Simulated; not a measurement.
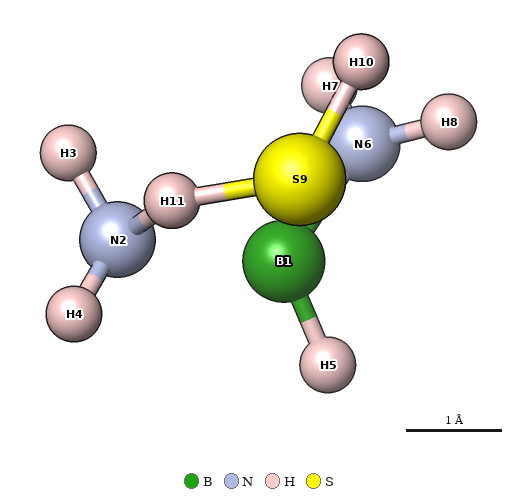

*The input geometry (ball-and-stick view, seen at a tilt; atoms are numbered from 1 in the order of the input).*

Bond lengths as drawn: B–H 1.19 Å, B–N 1.55 Å, H–N 1.06 to 1.15 Å and H–S 1.40 to 1.42 Å.

## BN$_{2}$H$_{7}$S: geometry relaxation (part 1 of 2)

BN$_{2}$H$_{7}$S, computed with RKS PBE0-D4/def2-SVP.

The input holds or restrains some coordinates. It belongs to a series of runs on one base structure; here: pulled along the bonds that form and break, towards end B. Figures and captions count atoms from 1; the log counts them from 0 in places.

### What the program printed
```
The last accepted step is kept in [file] (removed where the run ends without a failure and the disk answers)
Engine: dft, aarch64-unknown-linux-gnu
Functional definition: PBE0
  parameter a = 0.25
  parameter kappa = 0.804
  parameter beta = 0.06672455060314922
  exchange = (1 - a)*pbe_x(kappa = kappa, mu = beta*pi^2/3) + a*exact_x
  correlation = pbe_c(beta = beta)
1051 factors; integrals over basis functions are off by at most 4.2e-4 eV
mean field evaluation 1: about -14580.5708 eV, gradient 6.2e1 eV
mean field evaluation 2: about -14571.6719 eV, gradient 8.6e1 eV
mean field evaluation 4: about -14588.2969 eV, gradient 3.1e0 eV
mean field evaluation 8: about -14588.3649 eV, gradient 6.8e-2 eV
mean field evaluation 16: about -14588.3649 eV, gradient 2.4e-5 eV
mean field -14588.36494372 eV, -536.1125233329 hartree, gradient 2.4e-5 eV, S^2 0.000000; 0 other end points of the search recorded, 0 dependent functions left out
the calculation of the forces begins
reference -14588.36496997 eV, -536.1125242976 hartree; 21, 21 occupied and 74, 74 virtual orbitals, 1051 factors
relax step   1: F+E_penalty+E_count = -14588.54044223 eV  Δ(F+E_penalty+E_count) = +0.000e0 eV  max|allowed force component| = 6.143e0 eV/Å  E_restraint = 33.21534176 eV  max|allowed force component, restraints' pulls added| = 3.322e1 eV/Å  Δτ_max = 0.0000 Å  (27 SCF iters, accepted)
  distance B 0 - S 8 = 2.1900 Å
  distance H 10 - N 1 = 1.1497 Å
  distance B 0 - N 1 = 1.9000 Å
  distance H 10 - S 8 = 1.4194 Å
these checks for a lower state are left out or cut short: starts, cluster_reference, orbital_swaps, neighbouring_geometries, increment
1051 factors; integrals over basis functions are off by at most 6.6e-4 eV
mean field -14589.68079250 eV, -536.1608798836 hartree, gradient 8.6e-6 eV, S^2 0.000000; 0 other end points of the search recorded, 0 dependent functions left out
[... from here on the field's lines of each further geometry are left out, up to the last ...]
relax step   2: F+E_penalty+E_count = -14589.85328496 eV  Δ(F+E_penalty+E_count) = -1.313e0 eV  max|allowed force component| = 3.381e0 eV/Å  E_restraint = 16.16051485 eV  max|allowed force component, restraints' pulls added| = 2.184e1 eV/Å  Δτ_max = 0.1985 Å  (35 SCF iters, accepted)
relax step   3: F+E_penalty+E_count = -14590.30310887 eV  Δ(F+E_penalty+E_count) = -4.498e-1 eV  max|allowed force component| = 3.106e0 eV/Å  E_restraint = 5.45526006 eV  max|allowed force component, restraints' pulls added| = 1.264e1 eV/Å  Δτ_max = 0.1948 Å  (29 SCF iters, accepted)
relax step   4: F+E_penalty+E_count = -14590.85194152 eV  Δ(F+E_penalty+E_count) = -5.488e-1 eV  max|allowed force component| = 2.601e0 eV/Å  E_restraint = 0.94851654 eV  max|allowed force component, restraints' pulls added| = 5.243e0 eV/Å  Δτ_max = 0.1947 Å  (29 SCF iters, accepted)
relax step   5: F+E_penalty+E_count = -14591.95840745 eV  Δ(F+E_penalty+E_count) = -1.106e0 eV  max|allowed force component| = 2.672e0 eV/Å  E_restraint = 0.01386277 eV  max|allowed force component, restraints' pulls added| = 2.189e0 eV/Å  Δτ_max = 0.1960 Å  (29 SCF iters, accepted)
relax step   6: F+E_penalty+E_count = -14592.67887902 eV  Δ(F+E_penalty+E_count) = -7.205e-1 eV  max|allowed force component| = 1.952e0 eV/Å  E_restraint = 0.02466560 eV  max|allowed force component, restraints' pulls added| = 1.952e0 eV/Å  Δτ_max = 0.1946 Å  (28 SCF iters, accepted)
relax step   7: F+E_penalty+E_count = -14592.99469388 eV  Δ(F+E_penalty+E_count) = -3.158e-1 eV  max|allowed force component| = 1.184e0 eV/Å  E_restraint = 0.01364442 eV  max|allowed force component, restraints' pulls added| = 1.184e0 eV/Å  Δτ_max = 0.2000 Å  (28 SCF iters, accepted)
relax step   8: F+E_penalty+E_count = -14593.15701036 eV  Δ(F+E_penalty+E_count) = -1.623e-1 eV  max|allowed force component| = 1.246e0 eV/Å  E_restraint = 0.01301300 eV  max|allowed force component, restraints' pulls added| = 1.246e0 eV/Å  Δτ_max = 0.1958 Å  (28 SCF iters, accepted)
relax step   9: F+E_penalty+E_count = -14593.22955324 eV  Δ(F+E_penalty+E_count) = -7.254e-2 eV  max|allowed force component| = 8.049e-1 eV/Å  E_restraint = 0.01468035 eV  max|allowed force component, restraints' pulls added| = 5.449e-1 eV/Å  Δτ_max = 0.1998 Å  (27 SCF iters, accepted)
relax step  10: F+E_penalty+E_count = -14593.26904834 eV  Δ(F+E_penalty+E_count) = -3.950e-2 eV  max|allowed force component| = 8.145e-1 eV/Å  E_restraint = 0.01199356 eV  max|allowed force component, restraints' pulls added| = 7.811e-1 eV/Å  Δτ_max = 0.1950 Å  (28 SCF iters, accepted)
relax step  11: F+E_penalty+E_count = -14593.26749617 eV  Δ(F+E_penalty+E_count) = +1.552e-3 eV  max|allowed force component| = 1.011e0 eV/Å  E_restraint = 0.01252042 eV  max|allowed force component, restraints' pulls added| = 4.635e-1 eV/Å  Δτ_max = 0.2000 Å  (28 SCF iters, rejected (line search))
relax step  12: F+E_penalty+E_count = -14593.29960686 eV  Δ(F+E_penalty+E_count) = -3.056e-2 eV  max|allowed force component| = 7.116e-1 eV/Å  E_restraint = 0.01320590 eV  max|allowed force component, restraints' pulls added| = 1.802e-1 eV/Å  Δτ_max = 0.0969 Å  (29 SCF iters, accepted)
the calculation of the forces begins
reference -14593.14621243 eV, -536.2882317171 hartree; 21, 21 occupied and 74, 74 virtual orbitals, 1051 factors
relax step  13: F+E_penalty+E_count = -14593.30206572 eV  Δ(F+E_penalty+E_count) = -2.459e-3 eV  max|allowed force component| = 6.967e-1 eV/Å  E_restraint = 0.01383138 eV  max|allowed force component, restraints' pulls added| = 1.223e-1 eV/Å  Δτ_max = 0.0731 Å  (29 SCF iters, accepted)
```

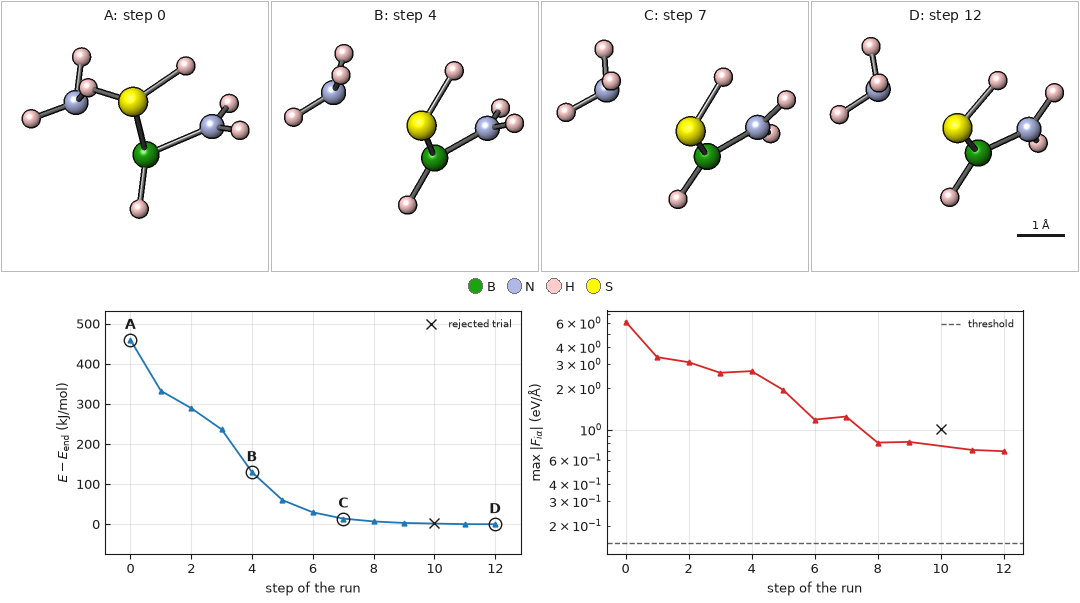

*Frames of the restrained relaxation (ball-and-stick view, seen at a tilt) above the curves, on which the letters mark them (the first geometry is step 0 here and step 1 in the log).*

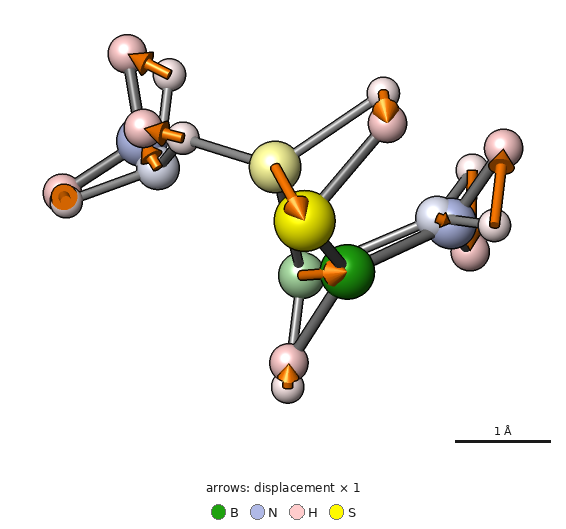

*Start (faint) and end (solid) with the displacements as orange arrows, at true length (ball-and-stick view, seen at a tilt). The two geometries are laid on each other by the best rigid fit.*

The atom that moves furthest after the best rigid fit is H8 (1.02 Å). Largest moves by element: H 1.02 Å, S 0.85 Å, B 0.82 Å, N 0.35 Å. Among the contacts that change: S9–H11 1.419 → 2.601 Å, B1–S9 2.190 → 1.870 Å, B1–N6 1.550 → 1.393 Å, N2–H11 1.150 → 1.037 Å. Bonds break: S9–H11 (1.42 → 2.60 Å). Among the angles that change: N6–B1–S9 84.6° → 123.1°, H3–N2–H4 120.0° → 106.3°, H3–N2–H11 93.0° → 106.5°. Over 12 geometry steps the energy falls by 459.4 kJ/mol. Largest force component: 6.1 eV/Å at the start, 0.7 eV/Å at the end. The line search rejected the trial step at point 10 (counted from 0) and went back. (Atoms are counted from 1 in the order of the input.)

```
  distance B 0 - S 8 = 1.8700 Å
  distance H 10 - N 1 = 1.0374 Å
  distance B 0 - N 1 = 2.7532 Å
  distance H 10 - S 8 = 2.6011 Å
1051 factors; integrals over basis functions are off by at most 5.3e-4 eV
mean field -14593.14618515 eV, -536.2882307146 hartree, gradient 8.5e-6 eV, S^2 0.000000; 1 other end points of the search recorded, 0 dependent functions left out
the calculation of the forces begins
reference -14593.14621243 eV, -536.2882317171 hartree; 21, 21 occupied and 74, 74 virtual orbitals, 1051 factors
Total energy: -14593.30209300 eV, -536.2939602223 hartree
Atom 0 at    -0.282125     0.627472    -0.439131 Å, force     0.107626     0.565597     0.049181 eV/Å
Atom 1 at    -0.135036    -0.072516     2.219505 Å, force    -0.038324     0.659927     0.063372 eV/Å
Atom 2 at    -0.800327    -0.349977     2.940441 Å, force     0.000560    -0.001350     0.000924 eV/Å
Atom 3 at     0.790865    -0.296487     2.582524 Å, force     0.002539    -0.002029    -0.005276 eV/Å
Atom 4 at     0.819965     0.134115    -0.472210 Å, force    -0.083436     0.045618    -0.003051 eV/Å
Atom 5 at    -1.398450    -0.054134    -0.918954 Å, force    -0.020952    -0.003511     0.013358 eV/Å
Atom 6 at    -1.351222    -1.039320    -1.138876 Å, force     0.003644    -0.006596    -0.008461 eV/Å
Atom 7 at    -2.337587     0.318488    -0.921797 Å, force    -0.004797     0.009456     0.002667 eV/Å
Atom 8 at    -0.311837     2.438459     0.025840 Å, force    -0.000597    -0.562183    -0.178413 eV/Å
Atom 9 at    -1.645385     2.641532    -0.068859 Å, force     0.004053    -0.008254     0.001342 eV/Å
Atom 10 at    -0.176562     0.962568     2.163415 Å, force     0.029684    -0.696675     0.064358 eV/Å
Dipole moment:    -0.431410    -0.306779     0.253281 e Å
```

### Trajectory as extended XYZ (Å, eV, eV/Å), 13 frames, from step=1 to step=13
```
11
Properties=species:S:1:pos:R:3:forces:R:3 step=1 energy=-14588.54044
B     0.0000    0.0000    0.0000   -4.0313   3.4122   0.6541
N     0.0000    0.0000    1.9000    0.8296  -1.6920   0.2357
H    -0.8770   -0.2713    2.4300    1.8822  -0.3218  -0.4210
H     0.8770    0.2713    2.4300   -1.2422  -1.5924  -0.4040
H     1.0305    0.0000   -0.5950    0.7531  -0.4487   0.5850
N    -1.3423    0.0000   -0.7750    0.0662  -2.8973   0.4106
H    -2.0112   -0.8164   -0.6764    1.0782   1.5513  -0.8639
H    -1.5914    0.8164   -1.4036    0.3688  -1.8934   1.3456
S    -0.6372    1.9782    0.6906   -0.5148   6.1429  -3.7948
H    -1.9264    2.2463    0.2151    1.1238  -0.4167   0.3628
H    -0.3497    1.0857    1.7562   -0.3134  -1.8443   1.8900
11
Properties=species:S:1:pos:R:3:forces:R:3 step=2 energy=-14589.85328
B    -0.0443    0.1105   -0.1189   -3.3806   3.1127   0.6976
N     0.0120   -0.0334    2.0337   -0.6379   1.4007  -2.6532
H    -0.8741   -0.2839    2.4540    0.5962  -1.1678   1.2214
H     0.8841    0.2568    2.4544    0.2284  -1.2993   1.2097
H     1.0407   -0.0037   -0.5964    0.5745  -0.4383   0.5886
N    -1.3546   -0.0191   -0.7919    0.1462  -2.0939  -0.1785
H    -2.0069   -0.8120   -0.6833    0.6425   0.6563  -0.8059
H    -1.5955    0.7975   -1.3951   -0.1483  -1.4271   0.9949
S    -0.6314    2.0650    0.5122    1.7156   2.6540  -0.6583
H    -1.9347    2.2491    0.2066    0.1096  -0.5992  -0.1596
H    -0.3231    0.9834    1.8968    0.1538  -0.7980  -0.2567
11
Properties=species:S:1:pos:R:3:forces:R:3 step=3 energy=-14590.30311
B    -0.0983    0.2351   -0.2437   -1.0689   2.6738   1.0180
N     0.0142   -0.0480    2.1378   -0.4102   0.6895  -3.1064
H    -0.8753   -0.3070    2.4842   -0.2153  -1.9060   2.0322
H     0.8965    0.2409    2.4829    1.1267  -1.3334   1.8992
H     1.0431   -0.0090   -0.5875   -0.1516  -0.2215   0.6941
N    -1.3614   -0.0365   -0.8082   -0.6187  -1.3251  -0.9605
H    -2.0001   -0.8133   -0.6917    0.3139  -0.0891  -0.6801
H    -1.6049    0.7821   -1.3857   -0.7263  -1.0584   0.6093
S    -0.6009    2.1370    0.3337    2.1393   1.4582  -0.2160
H    -1.9395    2.2363    0.2018    0.0247  -0.6748  -0.1126
H    -0.3011    0.8927    2.0481   -0.4135   1.7869  -1.1772
11
Properties=species:S:1:pos:R:3:forces:R:3 step=4 energy=-14590.85194
B    -0.1279    0.3686   -0.3467   -0.1747   1.3357   0.9381
N     0.0172   -0.0684    2.2132   -0.7687   1.7586  -2.6007
H    -0.8774   -0.3669    2.5395    0.3534  -1.8591   1.8170
H     0.9265    0.1996    2.5323    0.5974  -1.5395   1.6648
H     1.0325   -0.0083   -0.5665   -0.6752   0.1982   0.5832
N    -1.3754   -0.0525   -0.8389    0.0676  -0.4543  -0.6571
H    -1.9934   -0.8295   -0.7062    0.1548  -0.4715  -0.4924
H    -1.6437    0.7632   -1.3817   -1.2896  -0.6117   0.1023
S    -0.5505    2.2097    0.1603    1.1808   0.8164  -0.1713
H    -1.9271    2.2141    0.2028    0.7500  -0.5128  -0.0761
H    -0.3084    0.8806    2.1640   -0.1956   1.3400  -1.1077
```

Run time: the PBE0-D4/def2-SVP relaxation behind this (11 atoms in its input) needed 49 s of wall time on 2 threads of Arm Neoverse N1, with a peak memory of 0.19 GiB. The command was `dft run input.yaml --threads 2 --pin off --max-ram 3072MiB --backend cpu --events-out ev --progress --plain --runs-dir out`. The host was shared, and the program was a development build.
